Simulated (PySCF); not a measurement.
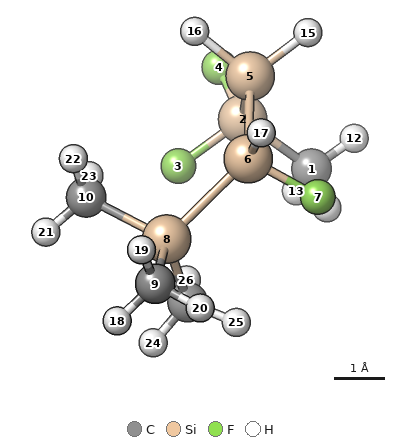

Fig. 1: The structure as given in the input (ball-and-stick view, seen at a tilt; atoms are numbered from 1 in the order of the input). Bond lengths as drawn: C–H 1.09 Å, C–Si 1.89 to 1.91 Å, F–Si 1.61 to 1.64 Å, H–Si 1.47 Å and Si–Si 2.30 to 2.34 Å.

Run report: C₄H₁₅F₃Si₄, NMR shielding calculation

C₄H₁₅F₃Si₄, computed with GIAO wB97X-D/6-31G* NMR shielding, non-relativistic, gas phase (PySCF 2.14.0).

The geometry comes from this level: GFN2-xTB. Figures and captions count atoms from 1; the log counts them from 0 in places.

**Input file**
```
{"job": {"xc": "wB97X-D", "basis": "6-31G*", "kind": "nmr", "pop": false}, "charge": 0, "multiplicity": 1}
C      3.766298    -0.553645     0.103295
Si     2.639524     0.293462    -1.156203
F      1.612013    -0.841966    -1.684022
F      3.496669     0.467930    -2.510523
Si     1.378513     2.137678    -0.606898
Si    -0.329867     1.571065     0.868889
F      0.477808     1.179465     2.238280
Si    -1.686148    -0.270116     0.374311
C     -3.337334    -0.223536     1.340494
C     -2.066768    -0.243810    -1.495132
C     -0.778089    -1.898853     0.789560
H      4.608037     0.077682     0.371949
H      4.164609    -1.485822    -0.291795
H      3.226919    -0.784758     1.017383
H      2.298340     3.192590    -0.141393
H      0.782714     2.710300    -1.827987
H     -1.040164     2.760643     1.360864
H     -3.965371    -1.078621     1.104300
H     -3.904762     0.672552     1.105639
H     -3.166379    -0.229102     2.413110
H     -2.746725    -1.044515    -1.769593
H     -2.526783     0.691513    -1.800935
H     -1.161561    -0.373264    -2.080550
H     -1.424346    -2.764045     0.668412
H     -0.416827    -1.900781     1.814004
H      0.078635    -2.039431     0.137530
```

The first line tells a small driver script what to run in PySCF; the rest is the geometry in Å.

Command:
```bash
OMP_NUM_THREADS=1 python <driver script> task.json out
```

**What the program printed**
```
coarse grid: 23400 points
cycle   1  E = -1618.8275944226  dE =  6.870e-01  |g| = 1.022e+00  |ddm| = 4.260e+00
cycle   2  E = -1618.8040277777  dE =  2.357e-02  |g| = 1.190e+00  |ddm| = 1.842e+00
cycle   3  E = -1619.0319722663  dE = -2.279e-01  |g| = 7.477e-02  |ddm| = 9.804e-01
cycle   4  E = -1619.0332489309  dE = -1.277e-03  |g| = 3.436e-02  |ddm| = 1.000e-01
cycle   5  E = -1619.0335683453  dE = -3.194e-04  |g| = 5.836e-03  |ddm| = 4.077e-02
cycle   6  E = -1619.0335765328  dE = -8.187e-06  |g| = 2.884e-03  |ddm| = 8.854e-03
final grid: 207928 points
cycle   7  E = -1618.9544736131  dE = -1.257e-04  |g| = 1.147e-02  |ddm| = 4.337e-02
cycle   8  E = -1618.9544770916  dE = -3.479e-06  |g| = 1.197e-02  |ddm| = 2.078e-02
cycle   9  E = -1618.9545016611  dE = -2.457e-05  |g| = 9.409e-04  |ddm| = 8.940e-03
cycle  10  E = -1618.9545018576  dE = -1.966e-07  |g| = 4.266e-04  |ddm| = 1.407e-03
cycle  11  E = -1618.9545019056  dE = -4.799e-08  |g| = 4.252e-05  |ddm| = 5.809e-04
cycle  12  E = -1618.9545019065  dE = -8.263e-10  |g| = 2.444e-05  |ddm| = 1.142e-04
```

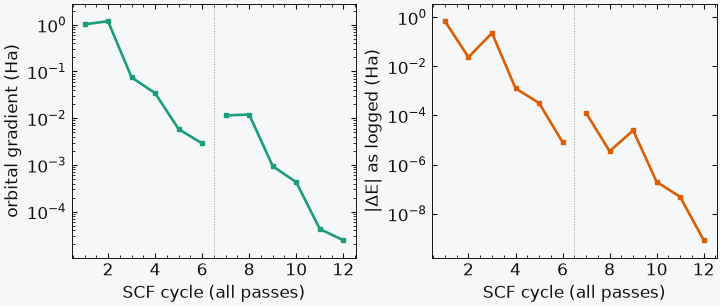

Fig. 2: Convergence of the self-consistent field: orbital gradient and size of the energy change against the SCF cycle. The dotted line marks the change from a coarse to the final integration grid. The first 6 cycles use a coarse grid, the final grid takes over at cycle 7, and the field converges after 12 cycles in all.

```
converged SCF energy = -1618.9545019065

GIAO shielding tensors (ppm)
atom      isotropic    diamagn.    paramagn.     s11        s22        s33       span
  0 C      190.898     254.189     -63.290    181.479    185.397    205.819     24.340
  1 Si     368.892     877.055    -508.163    315.372    356.246    435.059    119.687
  2 F      328.669     476.705    -148.036    253.172    354.630    378.206    125.034
  3 F      322.752     463.165    -140.413    246.271    355.912    366.072    119.801
  4 Si     511.116     885.153    -374.037    499.773    503.909    529.665     29.892
  5 Si     358.354     881.378    -523.024    254.278    340.062    480.722    226.444
  6 F      451.088     472.586     -21.498    384.616    467.158    501.491    116.875
  7 Si     426.210     882.295    -456.086    407.600    424.736    446.292     38.692
  8 C      197.354     250.263     -52.910    192.704    196.690    202.667      9.962
  9 C      199.157     254.253     -55.095    194.760    200.743    201.968      7.209
 10 C      199.194     255.399     -56.205    194.931    199.564    203.088      8.157
 11 H       32.133      28.245       3.888     28.241     29.406     38.752     10.511
 12 H       31.741      29.149       2.593     27.750     28.764     38.710     10.960
 13 H       32.158      34.340      -2.182     27.609     31.457     37.409      9.800
 14 H       28.987      30.294      -1.307     25.414     26.506     35.041      9.627
 15 H       29.196      32.280      -3.085     26.244     26.871     34.472      8.229
 16 H       25.967      30.298      -4.332     23.651     24.468     29.781      6.130
 17 H       32.260      29.727       2.533     27.671     30.031     39.078     11.407
 18 H       32.363      29.915       2.448     27.773     29.857     39.460     11.687
 19 H       32.145      30.217       1.928     27.537     30.001     38.896     11.359
 20 H       32.386      31.562       0.824     28.025     29.638     39.495     11.470
 21 H       32.731      32.389       0.342     29.087     29.768     39.339     10.251
 22 H       32.201      34.215      -2.014     26.804     30.786     39.013     12.209
 23 H       32.301      32.211       0.090     27.750     29.726     39.427     11.677
 24 H       32.205      33.614      -1.410     28.530     29.636     38.448      9.918
 25 H       31.990      35.259      -3.269     26.487     29.926     39.557     13.071
```

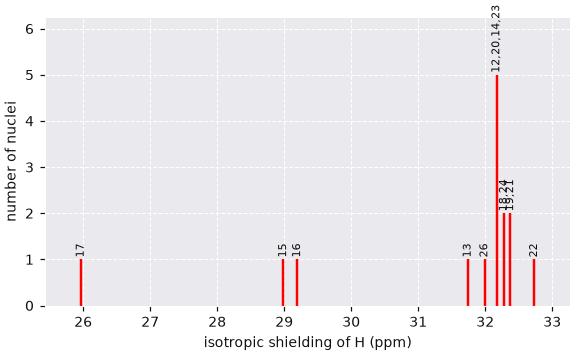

Fig. 3: Isotropic shieldings of the hydrogen nuclei in this fixed geometry, labelled by atom number; shielding grows to the right, so chemical shift grows to the left. The least shielded is H17 (26.0 ppm), the most shielded H22 (32.7 ppm).

**Summary**

```tsv
quantity	value
outcome	converged
total energy	−1618.954502 hartree
HOMO	−9.34 eV
LUMO	0.76 eV
dipole moment	1.58 D
isotropic shielding, C	190.9 to 199.2 ppm
isotropic shielding, Si	358.4 to 511.1 ppm
isotropic shielding, F	322.8 to 451.1 ppm
isotropic shielding, H	26.0 to 32.7 ppm
hardware	1 CPU thread, shared host
wall time	70 s
peak memory	1.1 GiB
```

Hardware: one thread of Intel Xeon at 2.8 GHz. The machine was shared with other jobs.
